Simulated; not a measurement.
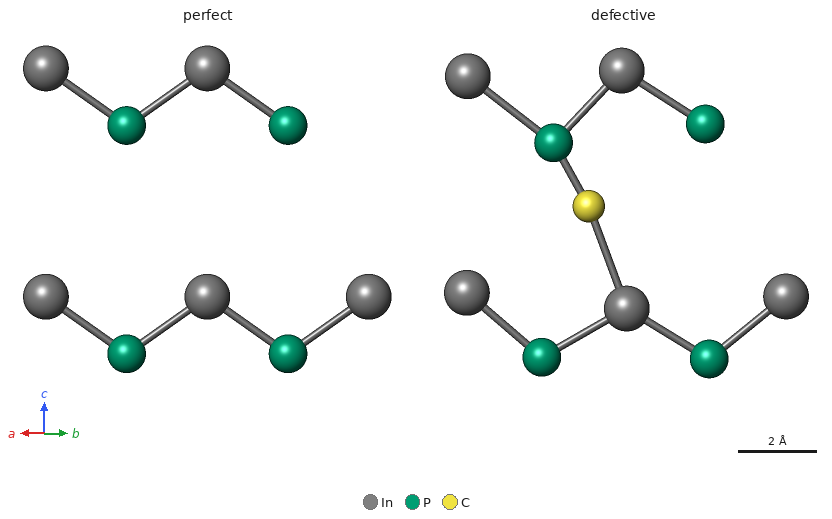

Left: perfect InP. Right: the same region with one point defect, after relaxing the atoms in a supercell of 64 sites. A ball-and-stick model of the atoms within 5.4 Å of one point, in a slice 3.4 Å thick across the line of sight, seen along [110].

Theory: DFT, PBEsol, PAW, plane waves. Settings: plane-wave cutoff 420 eV; k-point mesh 1 × 1 × 1; mesh shifted by (0.25, 0.25, 0.25); collinear spin. Fermi-Dirac smearing of 0.01 eV. A uniform background neutralises the charged cell. The axes drawn are those of the host's conventional cell.

> What kind of defect was made?

An extra carbon atom is put between the host's atoms (an interstitial).

The charge state of the cell is −1.

> How does the lattice respond?

The C atom starts with 4 P at 2.54 to 2.55 Å, 6 In at 2.93 to 2.94 Å around its place and ends with 3 P at 1.85 to 1.87 Å. Of the host's atoms, a phosphorus atom moves furthest from its site, by 0.59 Å. The C atom itself moves 1.08 Å from where it was put. The cell's net moment is 1.00 μB.

Limits of the set-up: the cell is charged, on a uniform background, and energies carry no finite-size correction.

The PBEsol relaxation behind this (65 atoms in its input) took 18 s of wall time on one NVIDIA GB200 GPU, with 8 threads of Arm Neoverse V2. Launch command: `dft run in.yaml --threads 8 --pin off --max-ram 118750MiB --runs-dir r --events-out ev --progress --plain --backend cuda --devices 0, --max-vram 170GiB`. The machine was shared, and the program was a development build.
